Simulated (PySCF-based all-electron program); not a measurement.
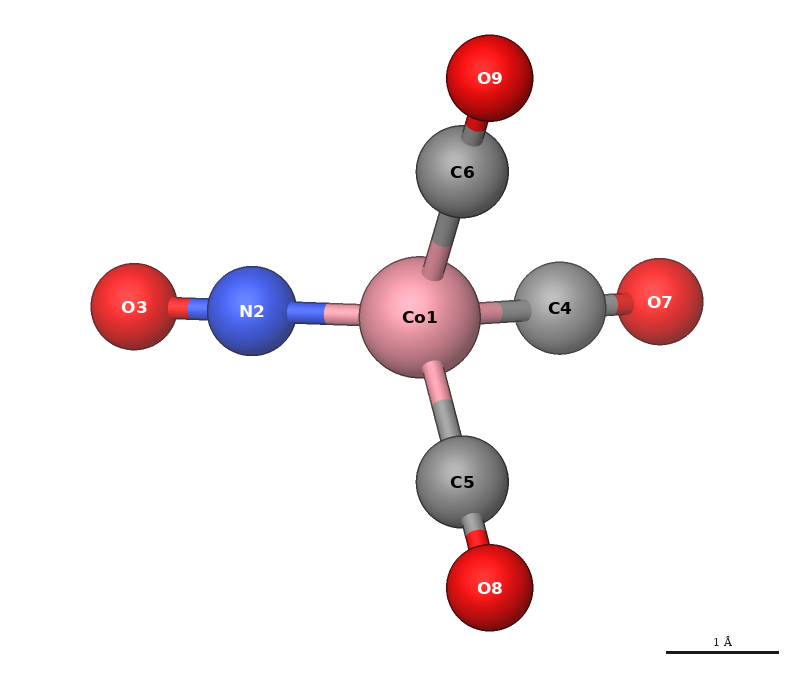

The picture comes from a calculation with PySCF-based all-electron program.

The atoms are numbered. Charge 0, singlet. Geometry: a fixed input geometry, not necessarily a minimum.

> What is the geometry at N2?

N2 has 2 neighbours (Co1 at 1.66, O3 at 1.16 Å); the arrangement is linear.

> How are the neighbours of atom 1 arranged?

Co1 has 4 neighbours (N2 at 1.66, C4 at 1.61, C5 at 1.79, C6 at 1.79 Å); the arrangement is tetrahedral.

> Describe the coordination of atom 4.

C4 has 2 neighbours (Co1 at 1.61, O7 at 1.15 Å); the arrangement is linear.

> Describe the coordination of atom 5.

C5 has 2 neighbours (Co1 at 1.79, O8 at 1.15 Å); the arrangement is linear.
